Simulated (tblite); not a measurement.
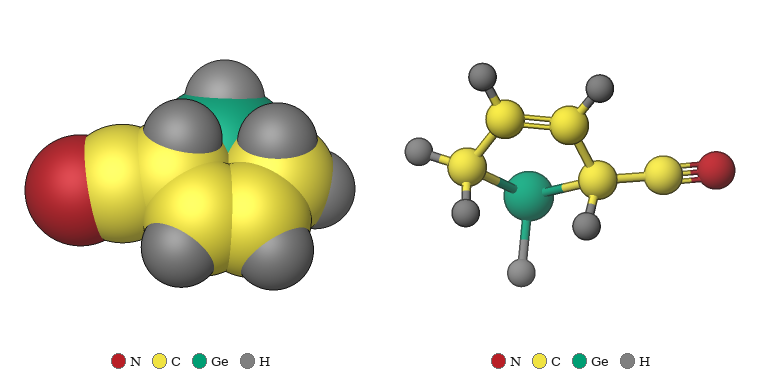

Two views of one molecule.

State: neutral, doublet. The geometry was computed by an optimisation with GFN2-xTB. A GFN2-xTB frequency run at this geometry shows a minimum.

What is the molecular formula?

C5H6GeN, 13 atoms: 5 carbon, 6 hydrogen, 1 germanium and 1 nitrogen.

Give the symmetry (Schoenflies symbol).

C1.

Cost: the GFN2-xTB harmonic vibrations run behind this (13 atoms in its input) took 0.42 s of wall time on one thread of AMD EPYC 7B13, with a peak memory of 0.18 GiB. The host was shared with other jobs, which can slow a run.
